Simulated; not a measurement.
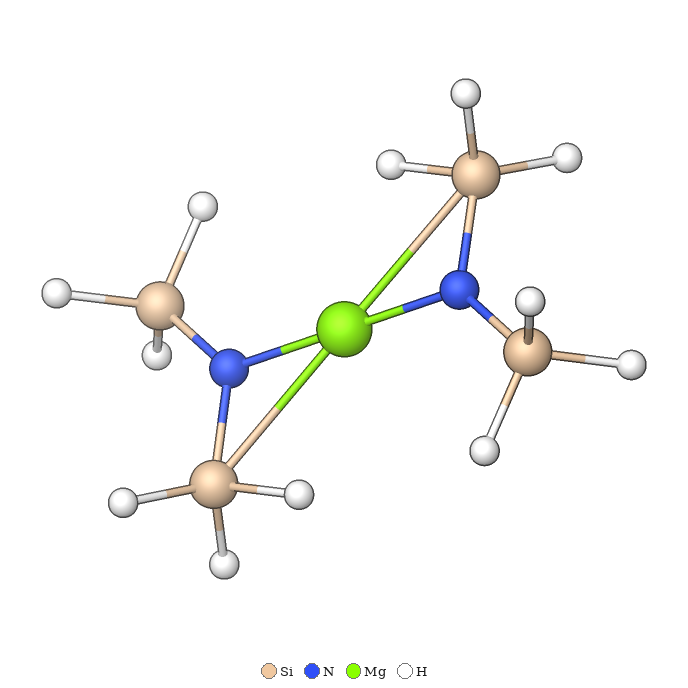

The structure as it stands in the input.

The calculation was set up as follows.

```yaml
crystal:
  periodic: [false, false, false]
  atoms:
    - {symbol: Si, position_ang: [3.052173, -0.029677, 1.247351]}
    - {symbol: N, position_ang: [1.785511, -0.654235, 0.283452]}
    - {symbol: Si, position_ang: [1.775964, -2.045095, -0.694611]}
    - {symbol: Mg, position_ang: [-0.002027, -0.000374, 0.001895]}
    - {symbol: N, position_ang: [-1.788442, 0.655827, -0.281248]}
    - {symbol: Si, position_ang: [-3.049185, 0.043757, -1.260786]}
    - {symbol: Si, position_ang: [-1.787370, 2.030733, 0.719234]}
    - {symbol: H, position_ang: [3.493340, -0.989285, 2.301498]}
    - {symbol: H, position_ang: [4.259870, 0.322286, 0.444677]}
    - {symbol: H, position_ang: [2.579285, 1.210502, 1.927871]}
    - {symbol: H, position_ang: [0.364578, -2.026531, -1.266510]}
    - {symbol: H, position_ang: [1.931118, -3.347058, 0.011803]}
    - {symbol: H, position_ang: [2.705780, -2.037895, -1.858027]}
    - {symbol: H, position_ang: [-2.574373, -1.191388, -1.949082]}
    - {symbol: H, position_ang: [-4.264140, -0.311832, -0.470749]}
    - {symbol: H, position_ang: [-3.479351, 1.014052, -2.309684]}
    - {symbol: H, position_ang: [-0.379429, 2.005539, 1.299216]}
    - {symbol: H, position_ang: [-2.724291, 2.002675, 1.876643]}
    - {symbol: H, position_ang: [-1.940910, 3.343800, 0.033354]}
basis:
  gaussian: {orbitals: "6-31G*"}
hamiltonian: {xc: {name: r2SCAN}, dispersion: d3bjatm}
md: {timestep: 0.5 fs, n_steps: 30, ensemble: nve, temperature: 300, initial_velocities: maxwell_boltzmann, seed: 142}
```

Command:

```sh
dft run in.yaml --threads 2 --pin off --events-out ev --progress --plain --max-ram 32768MiB --backend cpu
```

Output (its end):

```
mean field -40125.64688764 eV, -1474.5903249803 hartree, gradient 1.1e-5 eV, S^2 0.000000; 1 other end points of the search recorded, 0 dependent functions left out
the calculation of the forces begins
reference -40125.64690699 eV, -1474.5903256916 hartree; 47, 47 occupied and 102, 102 virtual orbitals, 1926 factors
md step    30: t =    15.00 fs  T =   222.4 K  F+E_penalty+E_count = -40125.82331665 eV  E_kin = 0.488774 eV  conserved = -40125.33454305 eV  (29 SCF iters)
Total energy: -40125.82333601 eV, -1474.5968093383 hartree
Atom 0 at     3.041488    -0.007972     1.255446 Å, force    -0.126996    -0.893791    -0.230963 eV/Å
Atom 1 at     1.715899    -0.671346     0.339675 Å, force     0.659318    -0.108485    -0.164250 eV/Å
Atom 2 at     1.783916    -2.070210    -0.698649 Å, force     0.031096     0.676996     0.185588 eV/Å
Atom 3 at     0.002652     0.056421    -0.045065 Å, force     0.018084    -0.120765    -0.063643 eV/Å
Atom 4 at    -1.785592     0.671884    -0.312221 Å, force    -0.419153     0.037321     0.372610 eV/Å
Atom 5 at    -3.067090     0.023884    -1.248495 Å, force     0.318031    -0.015183    -0.657396 eV/Å
Atom 6 at    -1.752336     2.013638     0.737501 Å, force    -0.142839     0.262670     0.183316 eV/Å
Atom 7 at     3.439279    -1.044468     2.247889 Å, force     0.250591     0.049481     0.159057 eV/Å
Atom 8 at     4.216147     0.276020     0.382543 Å, force     0.093207     0.070268    -0.000350 eV/Å
Atom 9 at     2.755526     1.229542     2.029478 Å, force    -0.304999     0.099729    -0.124444 eV/Å
Atom 10 at     0.434350    -1.984278    -1.396894 Å, force    -0.004408    -0.172956     0.112426 eV/Å
Atom 11 at     1.941646    -3.398787    -0.044446 Å, force    -0.137145    -0.018207     0.101951 eV/Å
Atom 12 at     2.778957    -2.055962    -1.811852 Å, force     0.067786     0.107862     0.029723 eV/Å
Atom 13 at    -2.512463    -1.191377    -1.908152 Å, force    -0.129680    -0.192592     0.010796 eV/Å
Atom 14 at    -4.379031    -0.324025    -0.633604 Å, force     0.087459    -0.010367     0.363765 eV/Å
Atom 15 at    -3.394156     0.964343    -2.341670 Å, force    -0.202343     0.193201    -0.245096 eV/Å
Atom 16 at    -0.291325     2.033647     1.196252 Å, force    -0.066917    -0.003336    -0.063412 eV/Å
Atom 17 at    -2.553494     1.910450     1.986761 Å, force    -0.054548    -0.023787     0.098559 eV/Å
Atom 18 at    -2.050159     3.349995     0.151667 Å, force     0.063457     0.061941    -0.068237 eV/Å
Dipole moment:    -0.020951     0.085270     0.015971 e Å
```

Self-consistency was reached.

The run behind this (19 atoms in its input) took 4.2 min of wall time on 2 threads of AMD EPYC 7R13. The host was shared, and the program was a development build.
